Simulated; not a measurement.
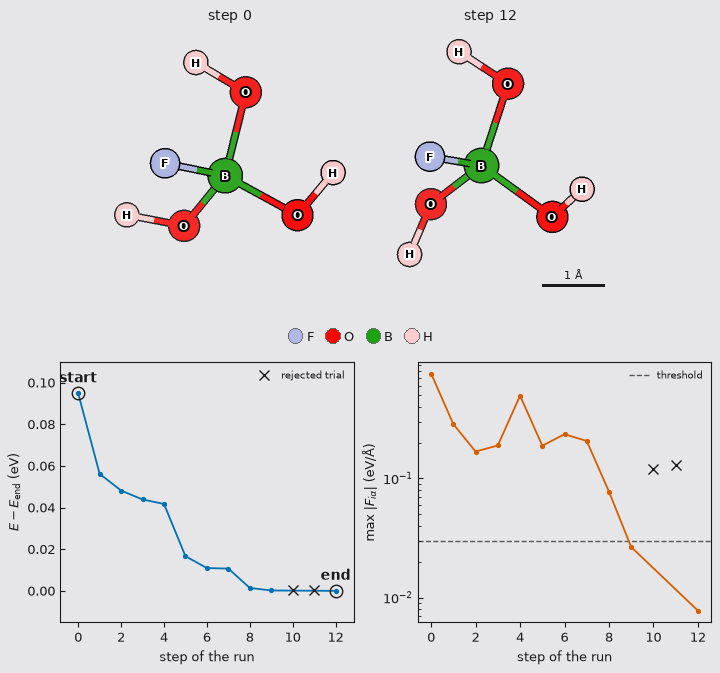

First and last geometry of a relaxation of BH3O3F (charge −1) (coarse preliminary run), with the history of the run. Style: ball-and-stick. Shown at a tilt.

Theory: RKS PBE-D4/def2-SVPD. Settings: force threshold 0.03 eV/Å; at most 250 steps.

Did the run converge, and what did it change?

Answer. It converged. The largest move after the best rigid fit is that of an H atom, 0.78 Å. By element the largest moves are H 0.78 Å, O 0.43 Å, B 0.19 Å, F 0.16 Å. Near-neighbour distances that change, for instance: B–O 1.438 → 1.469 Å, B–F 1.486 → 1.501 Å, H–O 0.956 → 0.970 Å, B–O 1.482 → 1.470 Å. Among the angles between lasting bonds that change: F–B–O 105.0° → 108.3°, O–B–O 113.9° → 110.8°, F–B–O 110.3° → 108.2°. Among other motions, groups turn about B–O by about 85°, B–O by about 30°. Over 10 accepted moves (12 points after the start) the energy falls by 0.095 eV. The largest force component goes from 0.76 to 0.0078 eV/Å. The line search rejected the trial steps at points 10, 11 of the run, counted from 0. The forces were under the threshold at step 9 (counted from 0), but the run went on from there.

```tsv
step	E − E(0), eV	largest force component, eV/Å	note
0	0.0000	0.7600	
1	-0.0386	0.2858	
2	-0.0467	0.1685	
3	-0.0510	0.1893	
4	-0.0531	0.4963	
5	-0.0782	0.1885	
6	-0.0839	0.2354	
7	-0.0842	0.2066	
8	-0.0935	0.0775	
9	-0.0947	0.0266	
10	-0.0945	0.1193	rejected
11	-0.0944	0.1305	rejected
12	-0.0949	0.0078
```

Cost: the run behind this (8 atoms in its input) took 6.5 s of wall time on 4 threads of AMD EPYC 9R45. Command: `dft run in.yaml --threads 4 --pin off --events-out ev --progress --plain --max-ram 9574MiB`. The host was shared, and the program was a development build.
